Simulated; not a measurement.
# Ge2H5Cl3O: molecular dynamics (part 1 of 5)

The run: molecular dynamics of Ge2H5Cl3O. Method and program: RKS PBE/def2-SVP.

It belongs to a series of runs on one base structure; here: dynamics from the highest image of the converged band. Figures and captions count atoms from 1; the log counts them from 0 in places.

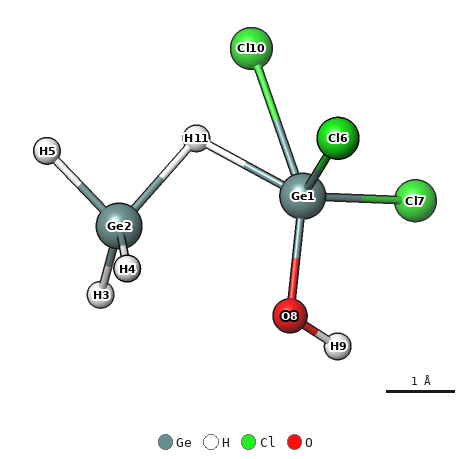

The structure as given in the input (ball-and-stick view, seen at a tilt; atoms are numbered from 1 in the order of the input). Sticks mark near contacts. Bond lengths as drawn: Cl–Ge 2.16 to 2.57 Å, Ge–H 1.54 to 1.87 Å, Ge–O 1.81 Å and H–O 0.98 Å.

Summary:

| quantity | value |
| --- | --- |
| outcome | finished |
| mean temperature over the second half | 1182 K |
| trajectory | 200 steps, 100 fs |
| ensemble | nve |
| temperature in the input | 100.0 K |
| time step | 0.5 fs |
| potential energy (last step) | −152673.3107 eV |
| mean-field energy (last step) | −152673.3107 eV |
| largest force (length of the vector) (last step) | 2.267 eV/Å |
| hardware | 4 threads of Intel Xeon (Granite Rapids), 32 GiB of memory available, shared host |
| wall time | 3.5 min (CPU time 13 min) |
| peak memory | 0.28 GiB |

Remarks:

So short a trajectory is not equilibrated.

Input file:
```yaml
crystal:
  periodic: [false, false, false]
  atoms:
    - { symbol: Ge, position_ang: [0.142773, 0.361301, 0.135919] }
    - { symbol: Ge, position_ang: [0.254404, -0.178694, 2.860428] }
    - { symbol: H, position_ang: [-1.225175, -0.237455, 3.294074] }
    - { symbol: H, position_ang: [0.880742, -1.566605, 2.618631] }
    - { symbol: H, position_ang: [1.105414, 0.625379, 3.88431] }
    - { symbol: Cl, position_ang: [2.083095, -0.208114, -0.623741] }
    - { symbol: Cl, position_ang: [-1.133656, 1.28645, -1.38536] }
    - { symbol: O, position_ang: [-0.811493, -1.163299, 0.369358] }
    - { symbol: H, position_ang: [-1.557127, -1.159203, -0.26653] }
    - { symbol: Cl, position_ang: [0.851455, 2.701261, 0.92036] }
    - { symbol: H, position_ang: [0.50687, 1.270579, 1.72785] }
basis:
  gaussian: { orbitals: def2-SVP }
hamiltonian:
  xc: pbe
md:
  timestep: 0.5
  n_steps: 200
  ensemble: nve
  temperature: 100.0
  initial_velocities: maxwell_boltzmann
  seed: 5823
```

Command:
```bash
dft run input.yaml --threads 4 --pin off --max-ram 5120MiB --backend cpu --events-out ev --progress --plain --runs-dir out
```

Log:
```
Engine: dft, x86_64-unknown-linux-gnu
Functional definition: PBE
  parameter kappa = 0.804
  parameter beta = 0.06672455060314922
  exchange = pbe_x(kappa = kappa, mu = beta*pi^2/3)
  correlation = pbe_c(beta = beta)
1720 factors; their error is unknown
mean field evaluation 1: about -152665.2568 eV, gradient 6.4e1 eV
mean field evaluation 2: about -152572.0503 eV, gradient 1.9e2 eV
mean field evaluation 4: about -152670.8886 eV, gradient 2.2e1 eV
mean field evaluation 8: about -152672.1181 eV, gradient 2.4e-1 eV
mean field evaluation 16: about -152672.0135 eV, gradient 1.0e-3 eV
mean field -152672.01347507 eV, -5610.5930104012 hartree, gradient 3.0e-5 eV, S^2 0.000000; 0 other end points of the search recorded, 0 dependent functions left out
the calculation of the forces begins
reference -152672.01351270 eV, -5610.5930117843 hartree; 64, 64 occupied and 93, 93 virtual orbitals, 1720 factors
md step     0: t =     0.00 fs  T =   100.0 K  F+E_penalty+E_count = -152672.01347507 eV  E_kin = 0.116334 eV  conserved = -152671.89714107 eV  (30 SCF iters)
these checks for a lower state are left out or cut short: starts, cluster_reference, orbital_swaps, neighbouring_geometries, increment
1720 factors; their error is unknown
mean field -152672.01164204 eV, -5610.5929430388 hartree, gradient 2.4e-5 eV, S^2 0.000000; 0 other end points of the search recorded, 0 dependent functions left out
the calculation of the forces begins
reference -152672.01167969 eV, -5610.5929444224 hartree; 64, 64 occupied and 93, 93 virtual orbitals, 1720 factors
md step     1: t =     0.50 fs  T =    98.5 K  F+E_penalty+E_count = -152672.01164204 eV  E_kin = 0.114536 eV  conserved = -152671.89710590 eV  (30 SCF iters)
[... from here on the SCF iterations and repeated set-up lines of each step are left out, up to the last step ...]
md step     2: t =     1.00 fs  T =    94.1 K  F+E_penalty+E_count = -152672.00653453 eV  E_kin = 0.109495 eV  conserved = -152671.89703915 eV  (31 SCF iters)
md step     3: t =     1.50 fs  T =    87.9 K  F+E_penalty+E_count = -152671.99915657 eV  E_kin = 0.102201 eV  conserved = -152671.89695570 eV  (30 SCF iters)
md step     4: t =     2.00 fs  T =    80.7 K  F+E_penalty+E_count = -152671.99078834 eV  E_kin = 0.093916 eV  conserved = -152671.89687236 eV  (31 SCF iters)
md step     5: t =     2.50 fs  T =    73.9 K  F+E_penalty+E_count = -152671.98273080 eV  E_kin = 0.085928 eV  conserved = -152671.89680244 eV  (30 SCF iters)
md step     6: t =     3.00 fs  T =    68.2 K  F+E_penalty+E_count = -152671.97609547 eV  E_kin = 0.079344 eV  conserved = -152671.89675128 eV  (31 SCF iters)
md step     7: t =     3.50 fs  T =    64.4 K  F+E_penalty+E_count = -152671.97169142 eV  E_kin = 0.074970 eV  conserved = -152671.89672132 eV  (30 SCF iters)
md step     8: t =     4.00 fs  T =    63.0 K  F+E_penalty+E_count = -152671.96999742 eV  E_kin = 0.073288 eV  conserved = -152671.89670973 eV  (30 SCF iters)
md step     9: t =     4.50 fs  T =    64.0 K  F+E_penalty+E_count = -152671.97120331 eV  E_kin = 0.074490 eV  conserved = -152671.89671297 eV  (30 SCF iters)
md step    10: t =     5.00 fs  T =    67.5 K  F+E_penalty+E_count = -152671.97526378 eV  E_kin = 0.078536 eV  conserved = -152671.89672794 eV  (30 SCF iters)
md step    11: t =     5.50 fs  T =    73.2 K  F+E_penalty+E_count = -152671.98193592 eV  E_kin = 0.085180 eV  conserved = -152671.89675556 eV  (30 SCF iters)
md step    12: t =     6.00 fs  T =    80.8 K  F+E_penalty+E_count = -152671.99078162 eV  E_kin = 0.093986 eV  conserved = -152671.89679602 eV  (30 SCF iters)
md step    13: t =     6.50 fs  T =    89.7 K  F+E_penalty+E_count = -152672.00116294 eV  E_kin = 0.104314 eV  conserved = -152671.89684850 eV  (31 SCF iters)
md step    14: t =     7.00 fs  T =    99.1 K  F+E_penalty+E_count = -152672.01225279 eV  E_kin = 0.115343 eV  conserved = -152671.89690952 eV  (31 SCF iters)
md step    15: t =     7.50 fs  T =   108.4 K  F+E_penalty+E_count = -152672.02309199 eV  E_kin = 0.126117 eV  conserved = -152671.89697460 eV  (30 SCF iters)
md step    16: t =     8.00 fs  T =   116.6 K  F+E_penalty+E_count = -152672.03269423 eV  E_kin = 0.135662 eV  conserved = -152671.89703223 eV  (30 SCF iters)
md step    17: t =     8.50 fs  T =   123.0 K  F+E_penalty+E_count = -152672.04021248 eV  E_kin = 0.143141 eV  conserved = -152671.89707114 eV  (30 SCF iters)
md step    18: t =     9.00 fs  T =   127.3 K  F+E_penalty+E_count = -152672.04511778 eV  E_kin = 0.148037 eV  conserved = -152671.89708099 eV  (30 SCF iters)
md step    19: t =     9.50 fs  T =   129.2 K  F+E_penalty+E_count = -152672.04735324 eV  E_kin = 0.150294 eV  conserved = -152671.89705884 eV  (30 SCF iters)
md step    20: t =    10.00 fs  T =   129.3 K  F+E_penalty+E_count = -152672.04739236 eV  E_kin = 0.150385 eV  conserved = -152671.89700758 eV  (29 SCF iters)
md step    21: t =    10.50 fs  T =   128.3 K  F+E_penalty+E_count = -152672.04617191 eV  E_kin = 0.149230 eV  conserved = -152671.89694152 eV  (28 SCF iters)
md step    22: t =    11.00 fs  T =   127.2 K  F+E_penalty+E_count = -152672.04487523 eV  E_kin = 0.147994 eV  conserved = -152671.89688131 eV  (29 SCF iters)
md step    23: t =    11.50 fs  T =   127.0 K  F+E_penalty+E_count = -152672.04462033 eV  E_kin = 0.147774 eV  conserved = -152671.89684595 eV  (29 SCF iters)
md step    24: t =    12.00 fs  T =   128.3 K  F+E_penalty+E_count = -152672.04615613 eV  E_kin = 0.149308 eV  conserved = -152671.89684782 eV  (29 SCF iters)
md step    25: t =    12.50 fs  T =   131.3 K  F+E_penalty+E_count = -152672.04967669 eV  E_kin = 0.152792 eV  conserved = -152671.89688477 eV  (29 SCF iters)
md step    26: t =    13.00 fs  T =   135.7 K  F+E_penalty+E_count = -152672.05484981 eV  E_kin = 0.157910 eV  conserved = -152671.89693947 eV  (27 SCF iters)
md step    27: t =    13.50 fs  T =   141.0 K  F+E_penalty+E_count = -152672.06107011 eV  E_kin = 0.164085 eV  conserved = -152671.89698499 eV  (28 SCF iters)
md step    28: t =    14.00 fs  T =   146.9 K  F+E_penalty+E_count = -152672.06784844 eV  E_kin = 0.170852 eV  conserved = -152671.89699617 eV  (28 SCF iters)
md step    29: t =    14.50 fs  T =   153.2 K  F+E_penalty+E_count = -152672.07516413 eV  E_kin = 0.178200 eV  conserved = -152671.89696441 eV  (28 SCF iters)
md step    30: t =    15.00 fs  T =   160.5 K  F+E_penalty+E_count = -152672.08357850 eV  E_kin = 0.186673 eV  conserved = -152671.89690511 eV  (28 SCF iters)
md step    31: t =    15.50 fs  T =   169.5 K  F+E_penalty+E_count = -152672.09399642 eV  E_kin = 0.197143 eV  conserved = -152671.89685373 eV  (28 SCF iters)
md step    32: t =    16.00 fs  T =   180.8 K  F+E_penalty+E_count = -152672.10714172 eV  E_kin = 0.210293 eV  conserved = -152671.89684888 eV  (28 SCF iters)
md step    33: t =    16.50 fs  T =   194.3 K  F+E_penalty+E_count = -152672.12300293 eV  E_kin = 0.226093 eV  conserved = -152671.89690988 eV  (28 SCF iters)
md step    34: t =    17.00 fs  T =   209.4 K  F+E_penalty+E_count = -152672.14057212 eV  E_kin = 0.243549 eV  conserved = -152671.89702295 eV  (28 SCF iters)
md step    35: t =    17.50 fs  T =   224.3 K  F+E_penalty+E_count = -152672.15805936 eV  E_kin = 0.260910 eV  conserved = -152671.89714899 eV  (28 SCF iters)
md step    36: t =    18.00 fs  T =   237.5 K  F+E_penalty+E_count = -152672.17348804 eV  E_kin = 0.276244 eV  conserved = -152671.89724394 eV  (28 SCF iters)
md step    37: t =    18.50 fs  T =   247.6 K  F+E_penalty+E_count = -152672.18537401 eV  E_kin = 0.288099 eV  conserved = -152671.89727506 eV  (28 SCF iters)
md step    38: t =    19.00 fs  T =   254.4 K  F+E_penalty+E_count = -152672.19319805 eV  E_kin = 0.295960 eV  conserved = -152671.89723765 eV  (28 SCF iters)
md step    39: t =    19.50 fs  T =   258.2 K  F+E_penalty+E_count = -152672.19749865 eV  E_kin = 0.300350 eV  conserved = -152671.89714868 eV  (28 SCF iters)
md step    40: t =    20.00 fs  T =   260.1 K  F+E_penalty+E_count = -152672.19963668 eV  E_kin = 0.302603 eV  conserved = -152671.89703352 eV  (28 SCF iters)
md step    41: t =    20.50 fs  T =   261.7 K  F+E_penalty+E_count = -152672.20139626 eV  E_kin = 0.304478 eV  conserved = -152671.89691858 eV  (30 SCF iters)
md step    42: t =    21.00 fs  T =   264.6 K  F+E_penalty+E_count = -152672.20458480 eV  E_kin = 0.307764 eV  conserved = -152671.89682125 eV  (28 SCF iters)
md step    43: t =    21.50 fs  T =   269.9 K  F+E_penalty+E_count = -152672.21075845 eV  E_kin = 0.314009 eV  conserved = -152671.89674909 eV  (28 SCF iters)
md step    44: t =    22.00 fs  T =   278.8 K  F+E_penalty+E_count = -152672.22109433 eV  E_kin = 0.324392 eV  conserved = -152671.89670258 eV  (28 SCF iters)
md step    45: t =    22.50 fs  T =   292.0 K  F+E_penalty+E_count = -152672.23636612 eV  E_kin = 0.339685 eV  conserved = -152671.89668140 eV  (28 SCF iters)
md step    46: t =    23.00 fs  T =   309.7 K  F+E_penalty+E_count = -152672.25694280 eV  E_kin = 0.360256 eV  conserved = -152671.89668726 eV  (28 SCF iters)
md step    47: t =    23.50 fs  T =   331.8 K  F+E_penalty+E_count = -152672.28275482 eV  E_kin = 0.386028 eV  conserved = -152671.89672685 eV  (27 SCF iters)
md step    48: t =    24.00 fs  T =   357.9 K  F+E_penalty+E_count = -152672.31320068 eV  E_kin = 0.416393 eV  conserved = -152671.89680729 eV  (27 SCF iters)
md step    49: t =    24.50 fs  T =   386.9 K  F+E_penalty+E_count = -152672.34703391 eV  E_kin = 0.450098 eV  conserved = -152671.89693602 eV  (27 SCF iters)
md step    50: t =    25.00 fs  T =   417.1 K  F+E_penalty+E_count = -152672.38228196 eV  E_kin = 0.485172 eV  conserved = -152671.89710992 eV  (27 SCF iters)
md step    51: t =    25.50 fs  T =   446.1 K  F+E_penalty+E_count = -152672.41630896 eV  E_kin = 0.518999 eV  conserved = -152671.89731038 eV  (27 SCF iters)
md step    52: t =    26.00 fs  T =   471.6 K  F+E_penalty+E_count = -152672.44611758 eV  E_kin = 0.548620 eV  conserved = -152671.89749743 eV  (27 SCF iters)
md step    53: t =    26.50 fs  T =   491.1 K  F+E_penalty+E_count = -152672.46896801 eV  E_kin = 0.571355 eV  conserved = -152671.89761339 eV  (27 SCF iters)
md step    54: t =    27.00 fs  T =   503.4 K  F+E_penalty+E_count = -152672.48327123 eV  E_kin = 0.585679 eV  conserved = -152671.89759227 eV  (27 SCF iters)
md step    55: t =    27.50 fs  T =   509.0 K  F+E_penalty+E_count = -152672.48954414 eV  E_kin = 0.592150 eV  conserved = -152671.89739438 eV  (27 SCF iters)
md step    56: t =    28.00 fs  T =   510.5 K  F+E_penalty+E_count = -152672.49094816 eV  E_kin = 0.593904 eV  conserved = -152671.89704401 eV  (27 SCF iters)
md step    57: t =    28.50 fs  T =   512.5 K  F+E_penalty+E_count = -152672.49285849 eV  E_kin = 0.596207 eV  conserved = -152671.89665122 eV  (27 SCF iters)
md step    58: t =    29.00 fs  T =   519.9 K  F+E_penalty+E_count = -152672.50119461 eV  E_kin = 0.604815 eV  conserved = -152671.89637964 eV  (26 SCF iters)
md step    59: t =    29.50 fs  T =   536.1 K  F+E_penalty+E_count = -152672.52000007 eV  E_kin = 0.623636 eV  conserved = -152671.89636401 eV  (26 SCF iters)
md step    60: t =    30.00 fs  T =   561.2 K  F+E_penalty+E_count = -152672.54948887 eV  E_kin = 0.652864 eV  conserved = -152671.89662517 eV  (28 SCF iters)
md step    61: t =    30.50 fs  T =   592.0 K  F+E_penalty+E_count = -152672.58576194 eV  E_kin = 0.688708 eV  conserved = -152671.89705406 eV  (28 SCF iters)
md step    62: t =    31.00 fs  T =   623.1 K  F+E_penalty+E_count = -152672.62240706 eV  E_kin = 0.724927 eV  conserved = -152671.89748041 eV  (28 SCF iters)
md step    63: t =    31.50 fs  T =   649.2 K  F+E_penalty+E_count = -152672.65301469 eV  E_kin = 0.755250 eV  conserved = -152671.89776454 eV  (30 SCF iters)
md step    64: t =    32.00 fs  T =   666.6 K  F+E_penalty+E_count = -152672.67327899 eV  E_kin = 0.775428 eV  conserved = -152671.89785083 eV  (28 SCF iters)
md step    65: t =    32.50 fs  T =   674.0 K  F+E_penalty+E_count = -152672.68189640 eV  E_kin = 0.784137 eV  conserved = -152671.89775945 eV  (28 SCF iters)
md step    66: t =    33.00 fs  T =   672.9 K  F+E_penalty+E_count = -152672.68030917 eV  E_kin = 0.782757 eV  conserved = -152671.89755248 eV  (27 SCF iters)
md step    67: t =    33.50 fs  T =   665.7 K  F+E_penalty+E_count = -152672.67179070 eV  E_kin = 0.774493 eV  conserved = -152671.89729769 eV  (27 SCF iters)
md step    68: t =    34.00 fs  T =   656.2 K  F+E_penalty+E_count = -152672.66039944 eV  E_kin = 0.763350 eV  conserved = -152671.89704935 eV  (27 SCF iters)
md step    69: t =    34.50 fs  T =   647.5 K  F+E_penalty+E_count = -152672.65011450 eV  E_kin = 0.753272 eV  conserved = -152671.89684281 eV  (28 SCF iters)
md step    70: t =    35.00 fs  T =   642.6 K  F+E_penalty+E_count = -152672.64425717 eV  E_kin = 0.747559 eV  conserved = -152671.89669816 eV  (28 SCF iters)
md step    71: t =    35.50 fs  T =   643.4 K  F+E_penalty+E_count = -152672.64516208 eV  E_kin = 0.748541 eV  conserved = -152671.89662128 eV  (28 SCF iters)
md step    72: t =    36.00 fs  T =   651.1 K  F+E_penalty+E_count = -152672.65403327 eV  E_kin = 0.757416 eV  conserved = -152671.89661748 eV  (28 SCF iters)
md step    73: t =    36.50 fs  T =   665.5 K  F+E_penalty+E_count = -152672.67087598 eV  E_kin = 0.774188 eV  conserved = -152671.89668845 eV  (27 SCF iters)
md step    74: t =    37.00 fs  T =   685.6 K  F+E_penalty+E_count = -152672.69447803 eV  E_kin = 0.797644 eV  conserved = -152671.89683426 eV  (26 SCF iters)
md step    75: t =    37.50 fs  T =   709.5 K  F+E_penalty+E_count = -152672.72243718 eV  E_kin = 0.825389 eV  conserved = -152671.89704787 eV  (28 SCF iters)
md step    76: t =    38.00 fs  T =   734.1 K  F+E_penalty+E_count = -152672.75131943 eV  E_kin = 0.854015 eV  conserved = -152671.89730462 eV  (28 SCF iters)
md step    77: t =    38.50 fs  T =   756.0 K  F+E_penalty+E_count = -152672.77709267 eV  E_kin = 0.879540 eV  conserved = -152671.89755244 eV  (27 SCF iters)
md step    78: t =    39.00 fs  T =   772.1 K  F+E_penalty+E_count = -152672.79596644 eV  E_kin = 0.898255 eV  conserved = -152671.89771181 eV  (27 SCF iters)
md step    79: t =    39.50 fs  T =   780.4 K  F+E_penalty+E_count = -152672.80561228 eV  E_kin = 0.907914 eV  conserved = -152671.89769817 eV  (26 SCF iters)
md step    80: t =    40.00 fs  T =   781.3 K  F+E_penalty+E_count = -152672.80641161 eV  E_kin = 0.908943 eV  conserved = -152671.89746871 eV  (27 SCF iters)
md step    81: t =    40.50 fs  T =   777.9 K  F+E_penalty+E_count = -152672.80202281 eV  E_kin = 0.904947 eV  conserved = -152671.89707575 eV  (26 SCF iters)
md step    82: t =    41.00 fs  T =   775.2 K  F+E_penalty+E_count = -152672.79850407 eV  E_kin = 0.901824 eV  conserved = -152671.89667970 eV  (26 SCF iters)
md step    83: t =    41.50 fs  T =   778.3 K  F+E_penalty+E_count = -152672.80186400 eV  E_kin = 0.905379 eV  conserved = -152671.89648474 eV  (26 SCF iters)
md step    84: t =    42.00 fs  T =   789.5 K  F+E_penalty+E_count = -152672.81507594 eV  E_kin = 0.918472 eV  conserved = -152671.89660362 eV  (26 SCF iters)
md step    85: t =    42.50 fs  T =   807.5 K  F+E_penalty+E_count = -152672.83641430 eV  E_kin = 0.939435 eV  conserved = -152671.89697956 eV  (26 SCF iters)
md step    86: t =    43.00 fs  T =   827.7 K  F+E_penalty+E_count = -152672.86027591 eV  E_kin = 0.962852 eV  conserved = -152671.89742405 eV  (30 SCF iters)
md step    87: t =    43.50 fs  T =   844.3 K  F+E_penalty+E_count = -152672.87994809 eV  E_kin = 0.982208 eV  conserved = -152671.89773990 eV  (27 SCF iters)
md step    88: t =    44.00 fs  T =   853.4 K  F+E_penalty+E_count = -152672.89056150 eV  E_kin = 0.992738 eV  conserved = -152671.89782337 eV  (27 SCF iters)
md step    89: t =    44.50 fs  T =   853.6 K  F+E_penalty+E_count = -152672.89072515 eV  E_kin = 0.993043 eV  conserved = -152671.89768234 eV  (27 SCF iters)
md step    90: t =    45.00 fs  T =   846.8 K  F+E_penalty+E_count = -152672.88249308 eV  E_kin = 0.985096 eV  conserved = -152671.89739658 eV  (27 SCF iters)
md step    91: t =    45.50 fs  T =   836.5 K  F+E_penalty+E_count = -152672.87020815 eV  E_kin = 0.973142 eV  conserved = -152671.89706649 eV  (27 SCF iters)
md step    92: t =    46.00 fs  T =   827.1 K  F+E_penalty+E_count = -152672.85898805 eV  E_kin = 0.962212 eV  conserved = -152671.89677621 eV  (27 SCF iters)
md step    93: t =    46.50 fs  T =   822.5 K  F+E_penalty+E_count = -152672.85340251 eV  E_kin = 0.956822 eV  conserved = -152671.89658011 eV  (27 SCF iters)
md step    94: t =    47.00 fs  T =   825.3 K  F+E_penalty+E_count = -152672.85658011 eV  E_kin = 0.960077 eV  conserved = -152671.89650315 eV  (27 SCF iters)
md step    95: t =    47.50 fs  T =   836.6 K  F+E_penalty+E_count = -152672.86977553 eV  E_kin = 0.973230 eV  conserved = -152671.89654578 eV  (27 SCF iters)
md step    96: t =    48.00 fs  T =   855.8 K  F+E_penalty+E_count = -152672.89232777 eV  E_kin = 0.995635 eV  conserved = -152671.89669239 eV  (28 SCF iters)
md step    97: t =    48.50 fs  T =   881.1 K  F+E_penalty+E_count = -152672.92189254 eV  E_kin = 1.024975 eV  conserved = -152671.89691765 eV  (28 SCF iters)
md step    98: t =    49.00 fs  T =   909.1 K  F+E_penalty+E_count = -152672.95484315 eV  E_kin = 1.057650 eV  conserved = -152671.89719292 eV  (27 SCF iters)
md step    99: t =    49.50 fs  T =   936.3 K  F+E_penalty+E_count = -152672.98676636 eV  E_kin = 1.089284 eV  conserved = -152671.89748228 eV  (28 SCF iters)
md step   100: t =    50.00 fs  T =   958.7 K  F+E_penalty+E_count = -152673.01307398 eV  E_kin = 1.115335 eV  conserved = -152671.89773865 eV  (27 SCF iters)
md step   101: t =    50.50 fs  T =   973.0 K  F+E_penalty+E_count = -152673.02979702 eV  E_kin = 1.131900 eV  conserved = -152671.89789722 eV  (28 SCF iters)
md step   102: t =    51.00 fs  T =   977.1 K  F+E_penalty+E_count = -152673.03461635 eV  E_kin = 1.136733 eV  conserved = -152671.89788353 eV  (28 SCF iters)
md step   103: t =    51.50 fs  T =   971.6 K  F+E_penalty+E_count = -152673.02797951 eV  E_kin = 1.130334 eV  conserved = -152671.89764569 eV  (27 SCF iters)
md step   104: t =    52.00 fs  T =   959.8 K  F+E_penalty+E_count = -152673.01380982 eV  E_kin = 1.116605 eV  conserved = -152671.89720471 eV  (28 SCF iters)
md step   105: t =    52.50 fs  T =   947.6 K  F+E_penalty+E_count = -152672.99906804 eV  E_kin = 1.102376 eV  conserved = -152671.89669251 eV  (27 SCF iters)
md step   106: t =    53.00 fs  T =   941.6 K  F+E_penalty+E_count = -152672.99168067 eV  E_kin = 1.095363 eV  conserved = -152671.89631763 eV  (28 SCF iters)
md step   107: t =    53.50 fs  T =   946.5 K  F+E_penalty+E_count = -152672.99737116 eV  E_kin = 1.101114 eV  conserved = -152671.89625753 eV  (28 SCF iters)
```
